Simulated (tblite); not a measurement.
Geometry relaxation of C3H12O2Si3 (part 1 of 2)

The run: geometry relaxation of C3H12O2Si3, SMILES CCC(=O)[SiH2]O[SiH2][SiH3]. Method and program: GFN2-xTB geometry optimisation, gas phase (tblite 0.8.0).

It belongs to a series of runs on one base structure; here: SiH2 inserted into a C-O bond.

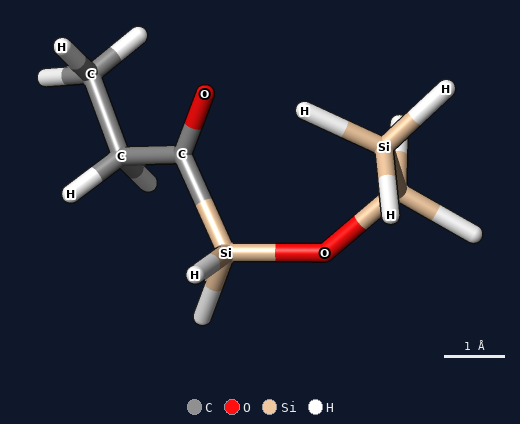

Fig. 1: The structure as given in the input (stick view, seen at a tilt).

Input file
```
{"job": {"kind": "relax", "xc": "GFN2-xTB", "basis": "xTB"}, "charge": 0, "multiplicity": 1}
C     -3.015900     1.600800    -0.821800
C     -2.546200     0.228300    -0.418000
C     -1.083000     0.234100     0.022100
O     -0.364900     1.230300     0.031500
Si    -0.325100    -1.413200     0.575600
O      1.128400    -1.769300    -0.155300
Si     2.504800    -0.959000    -0.642100
Si     3.514000     0.205600     1.099400
H     -2.928400     2.312600     0.007100
H     -2.443100     1.988900    -1.657400
H     -4.078000     1.562800    -1.126500
H     -2.658900    -0.468100    -1.250800
H     -3.158000    -0.136200     0.435800
H     -1.258100    -2.528200     0.273400
H     -0.118900    -1.413900     2.042000
H      3.453900    -1.965000    -1.169000
H      2.146100    -0.056200    -1.759000
H      2.553200     1.128300     1.753200
H      4.682700     0.977600     0.614100
H      3.990200    -0.749300     2.142800
```

The first line tells a small driver script what to run in tblite; the rest is the geometry in Å.

Hardware: 1 CPU thread, shared host.

Run as:
```bash
OMP_NUM_THREADS=1 python <driver script> task.json out
```

What the program printed
```
step      E/eV     max force
  0    -705.58116    1.698
  1    -705.66392    1.434
  2    -705.71331    0.691
  3    -705.74274    0.453
  4    -705.76904    0.341
  5    -705.78171    0.303
  6    -705.80227    0.308
  7    -705.81704    0.305
  8    -705.83189    0.317
  9    -705.84118    0.230
 10    -705.84733    0.162
 11    -705.85084    0.121
 12    -705.85367    0.134
 13    -705.85600    0.125
 14    -705.85783    0.099
 15    -705.85924    0.075
 16    -705.86012    0.064
 17    -705.86062    0.055
 18    -705.86103    0.049
 19    -705.86151    0.057
 20    -705.86205    0.051
 21    -705.86258    0.049
 22    -705.86308    0.060
 23    -705.86357    0.068
 24    -705.86406    0.060
 25    -705.86448    0.044
 26    -705.86482    0.044
 27    -705.86512    0.049
 28    -705.86542    0.044
 29    -705.86574    0.043
 30    -705.86607    0.048
 31    -705.86642    0.049
 32    -705.86680    0.059
 33    -705.86728    0.053
 34    -705.86794    0.066
 35    -705.86879    0.073
 36    -705.86972    0.083
 37    -705.87060    0.079
 38    -705.87149    0.074
 39    -705.87254    0.094
 40    -705.87384    0.105
 41    -705.87518    0.103
 42    -705.87630    0.074
 43    -705.87722    0.086
 44    -705.87820    0.087
 45    -705.87926    0.083
 46    -705.88003    0.079
 47    -705.88027    0.133
 48    -705.88089    0.062
 49    -705.88133    0.052
 50    -705.88219    0.101
 51    -705.88280    0.088
 52    -705.88330    0.044
 53    -705.88362    0.043
 54    -705.88408    0.067
 55    -705.88453    0.080
 56    -705.88492    0.065
 57    -705.88519    0.034
 58    -705.88543    0.034
 59    -705.88576    0.050
 60    -705.88622    0.058
 61    -705.88673    0.059
 62    -705.88721    0.052
 63    -705.88761    0.041
 64    -705.88796    0.035
 65    -705.88830    0.039
 66    -705.88867    0.041
 67    -705.88904    0.055
 68    -705.88940    0.061
 69    -705.88978    0.058
 70    -705.89023    0.052
 71    -705.89078    0.054
 72    -705.89141    0.055
 73    -705.89210    0.056
 74    -705.89285    0.073
 75    -705.89372    0.077
 76    -705.89467    0.080
 77    -705.89556    0.076
 78    -705.89637    0.058
 79    -705.89722    0.071
 80    -705.89826    0.086
 81    -705.89900    0.090
 82    -705.90009    0.105
 83    -705.90092    0.073
 84    -705.90213    0.064
 85    -705.90285    0.071
 86    -705.90423    0.086
 87    -705.90541    0.085
 88    -705.90642    0.059
 89    -705.90728    0.064
 90    -705.90837    0.081
 91    -705.90943    0.069
 92    -705.91070    0.114
 93    -705.91218    0.128
 94    -705.91494    0.142
 95    -705.91718    0.113
 96    -705.91901    0.116
 97    -705.91956    0.136
 98    -705.92110    0.087
 99    -705.92214    0.057
100    -705.92346    0.073
101    -705.92431    0.074
102    -705.92520    0.072
103    -705.92605    0.067
104    -705.92686    0.045
105    -705.92735    0.049
106    -705.92794    0.050
107    -705.92852    0.049
108    -705.92899    0.049
109    -705.92943    0.044
110    -705.92986    0.046
111    -705.93026    0.035
112    -705.93059    0.036
113    -705.93088    0.041
114    -705.93121    0.047
115    -705.93161    0.053
116    -705.93200    0.047
117    -705.93230    0.033
118    -705.93253    0.031
119    -705.93278    0.039
120    -705.93308    0.045
121    -705.93344    0.044
122    -705.93380    0.051
123    -705.93412    0.044
124    -705.93441    0.040
125    -705.93471    0.044
126    -705.93508    0.047
127    -705.93552    0.051
128    -705.93598    0.050
129    -705.93638    0.043
130    -705.93671    0.040
131    -705.93703    0.040
132    -705.93742    0.059
133    -705.93786    0.050
134    -705.93822    0.041
135    -705.93847    0.036
136    -705.93867    0.033
137    -705.93888    0.033
138    -705.93908    0.031
139    -705.93923    0.019
140    -705.93930    0.017
141    -705.93935    0.015
142    -705.93940    0.017
143    -705.93945    0.020
144    -705.93950    0.017
145    -705.93955    0.013
146    -705.93959    0.013
147    -705.93962    0.012
148    -705.93965    0.014
149    -705.93968    0.013
150    -705.93972    0.015
151    -705.93976    0.015
152    -705.93981    0.013
153    -705.93986    0.014
154    -705.93990    0.016
155    -705.93993    0.014
156    -705.93998    0.019
157    -705.94003    0.029
158    -705.94012    0.038
159    -705.94024    0.035
160    -705.94037    0.023
161    -705.94049    0.023
162    -705.94060    0.025
163    -705.94070    0.027
164    -705.94079    0.023
165    -705.94086    0.018
166    -705.94091    0.015
167    -705.94095    0.017
168    -705.94098    0.013
169    -705.94100    0.009
```

Trajectory as extended XYZ (Å, eV, eV/Å), 11 of the 170 frames kept, from step=0 to step=169
```
20
Properties=species:S:1:pos:R:3:forces:R:3 step=0 energy=-705.58116
C    -3.0159    1.6008   -0.8218   -0.8670   0.5960  -0.1040
C    -2.5462    0.2283   -0.4180    0.3650   0.1620   0.6530
C    -1.0830    0.2341    0.0221    0.4530   0.7630  -0.2570
O    -0.3649    1.2303    0.0315   -1.0010  -0.7900  -0.1360
Si   -0.3251   -1.4132    0.5756    0.9100  -1.4290   0.1200
O     1.1284   -1.7693   -0.1553   -0.7260   0.8050   0.3400
Si    2.5048   -0.9590   -0.6421    0.1730   0.2380   0.1150
Si    3.5140    0.2056    1.0994   -0.3350  -0.1990   0.0700
H    -2.9284    2.3126    0.0071    0.0280  -0.2090  -0.1810
H    -2.4431    1.9889   -1.6574    0.1050  -0.0140  -0.0320
H    -4.0780    1.5628   -1.1265    0.4470   0.0620   0.1310
H    -2.6589   -0.4681   -1.2508    0.1030  -0.1200   0.1350
H    -3.1580   -0.1362    0.4358    0.4280  -0.0060  -0.4310
H    -1.2581   -2.5282    0.2734    0.3440   0.2760  -0.1590
H    -0.1189   -1.4139    2.0420    0.0750   0.1690  -0.3320
H     3.4539   -1.9650   -1.1690   -0.4610  -0.0980   0.0290
H     2.1461   -0.0562   -1.7590   -0.1010  -0.2720   0.1220
H     2.5532    1.1283    1.7532    0.3320  -0.1310  -0.0570
H     4.6827    0.9776    0.6141   -0.2370  -0.1460   0.1580
H     3.9902   -0.7493    2.1428   -0.0350   0.3410  -0.1820
20
Properties=species:S:1:pos:R:3:forces:R:3 step=17 energy=-705.86062
C    -3.0209    1.6140   -0.8194    0.0250  -0.0060   0.0090
C    -2.5187    0.2403   -0.4013    0.0080  -0.0170  -0.0010
C    -1.0664    0.2164    0.0143    0.0260  -0.0320   0.0050
O    -0.3576    1.1997   -0.0190   -0.0190  -0.0140  -0.0350
Si   -0.3096   -1.4575    0.5975   -0.0150  -0.0180   0.0220
O     1.1111   -1.6240   -0.1346   -0.0010   0.0270   0.0270
Si    2.4976   -0.9004   -0.6505   -0.0180  -0.0160  -0.0020
Si    3.4720    0.2057    1.1170    0.0020   0.0150  -0.0090
H    -2.9205    2.3124    0.0072   -0.0050   0.0320  -0.0050
H    -2.4307    1.9865   -1.6530    0.0010   0.0200   0.0050
H    -4.0649    1.5666   -1.1194   -0.0020   0.0090   0.0050
H    -2.6234   -0.4751   -1.2219    0.0160  -0.0100   0.0020
H    -3.1006   -0.1555    0.4352    0.0050  -0.0010   0.0200
H    -1.1228   -2.5816    0.1453    0.0130   0.0070   0.0080
H    -0.0801   -1.3847    2.0404   -0.0460  -0.0160  -0.0260
H     3.2082   -2.0789   -1.1592    0.0200  -0.0220  -0.0130
H     2.1025   -0.0928   -1.8088    0.0120   0.0260   0.0040
H     2.5957    1.1512    1.8135   -0.0120   0.0160  -0.0030
H     4.6406    0.9613    0.6482    0.0050   0.0150   0.0010
H     3.9833   -0.6929    2.1655   -0.0130  -0.0150  -0.0150
20
Properties=species:S:1:pos:R:3:forces:R:3 step=34 energy=-705.86794
C    -3.0027    1.6170   -0.8037   -0.0070   0.0380  -0.0140
C    -2.5116    0.2399   -0.3892   -0.0140  -0.0110  -0.0020
C    -1.0517    0.1919   -0.0142    0.0450   0.0080   0.0050
O    -0.3165    1.1511   -0.1104    0.0010   0.0240  -0.0260
Si   -0.3229   -1.4769    0.6025    0.0050  -0.0360   0.0160
O     1.1289   -1.6037   -0.0702    0.0030  -0.0250  -0.0040
Si    2.4954   -0.8890   -0.6481   -0.0190   0.0020   0.0150
Si    3.4700    0.2287    1.1090    0.0130   0.0200  -0.0060
H    -2.9048    2.3163    0.0214    0.0340   0.0390   0.0270
H    -2.4116    1.9856   -1.6367    0.0470   0.0390  -0.0150
H    -4.0447    1.5820   -1.1073   -0.0600  -0.0260  -0.0040
H    -2.6405   -0.4742   -1.2068   -0.0150  -0.0380  -0.0040
H    -3.0784   -0.1437    0.4616   -0.0270  -0.0250   0.0280
H    -1.1077   -2.6042    0.1132   -0.0050  -0.0130  -0.0200
H    -0.1835   -1.4311    2.0573    0.0010   0.0040  -0.0230
H     3.1849   -2.0756   -1.1679    0.0290  -0.0200  -0.0010
H     2.1027   -0.0827   -1.8075   -0.0340   0.0060   0.0050
H     2.5841    1.1797    1.7882    0.0090  -0.0140   0.0190
H     4.6412    0.9924    0.6591    0.0030  -0.0100   0.0000
H     3.9641   -0.6929    2.1467   -0.0090   0.0390   0.0060
20
Properties=species:S:1:pos:R:3:forces:R:3 step=51 energy=-705.88280
C    -2.9557    1.6401   -0.7640    0.0300   0.0190   0.0060
C    -2.5017    0.2441   -0.3596   -0.0430   0.0260  -0.0140
C    -1.0168    0.1249   -0.1126   -0.0480  -0.0500  -0.0210
O    -0.2415    1.0237   -0.3551    0.0700   0.0520   0.0090
Si   -0.3456   -1.5492    0.5562   -0.0320  -0.0140   0.0120
O     1.1698   -1.6627    0.0466    0.0150  -0.0160  -0.0130
Si    2.4648   -0.8770   -0.6080   -0.0270   0.0130   0.0220
Si    3.4592    0.2903    1.1077   -0.0020   0.0080   0.0190
H    -2.8291    2.3320    0.0649    0.0060   0.0100   0.0120
H    -2.3504    1.9982   -1.5933   -0.0160  -0.0020  -0.0180
H    -4.0022    1.6382   -1.0620    0.0330  -0.0120   0.0120
H    -2.7301   -0.4751   -1.1521   -0.0130  -0.0120   0.0220
H    -3.0193   -0.0948    0.5405   -0.0050  -0.0270   0.0000
H    -1.0895   -2.6605   -0.0288    0.0070   0.0000   0.0010
H    -0.3532   -1.5177    2.0169    0.0020  -0.0080  -0.0040
H     3.2035   -2.0276   -1.1457    0.0120  -0.0100   0.0040
H     1.9596   -0.1144   -1.7506    0.0310   0.0100  -0.0200
H     2.5820    1.2571    1.7779    0.0110   0.0080  -0.0090
H     4.6377    1.0319    0.6381   -0.0270  -0.0050  -0.0120
H     3.9534   -0.5907    2.1801   -0.0030   0.0110  -0.0070
20
Properties=species:S:1:pos:R:3:forces:R:3 step=68 energy=-705.88940
C    -2.9171    1.6587   -0.7423    0.0160   0.0050   0.0010
C    -2.4995    0.2486   -0.3476   -0.0200   0.0140  -0.0160
C    -1.0130    0.0766   -0.1485   -0.0140   0.0390   0.0450
O    -0.2124    0.9549   -0.3913   -0.0190  -0.0140  -0.0090
Si   -0.3717   -1.6101    0.5139    0.0100  -0.0050   0.0180
O     1.1557   -1.6987    0.0338    0.0130  -0.0090   0.0010
Si    2.4476   -0.8763   -0.5820   -0.0180   0.0050   0.0130
Si    3.4209    0.3350    1.1137    0.0080   0.0010   0.0040
H    -2.7343    2.3474    0.0789    0.0040   0.0110  -0.0050
H    -2.3368    1.9945   -1.5985   -0.0010  -0.0150  -0.0010
H    -3.9736    1.6890   -0.9991    0.0110   0.0060   0.0170
H    -2.7864   -0.4685   -1.1226   -0.0020  -0.0030   0.0070
H    -2.9965   -0.0654    0.5741    0.0140  -0.0130  -0.0140
H    -1.0993   -2.7215   -0.0904    0.0160   0.0130  -0.0050
H    -0.4143   -1.5836    1.9760    0.0050  -0.0180  -0.0330
H     3.2324   -2.0139   -1.0825    0.0060  -0.0170  -0.0010
H     1.9840   -0.1280   -1.7523   -0.0010  -0.0160  -0.0030
H     2.5769    1.3320    1.7819   -0.0080  -0.0010  -0.0340
H     4.5901    1.0451    0.5767   -0.0130   0.0210   0.0210
H     3.9423   -0.5053    2.2049   -0.0070  -0.0050  -0.0070
```

Cost: the GFN2-xTB geometry optimisation behind this (20 atoms in its input) took 1.8 s (wall time) on one thread of Arm Neoverse V1, with a peak memory of 0.18 GiB. The machine was shared with other jobs.
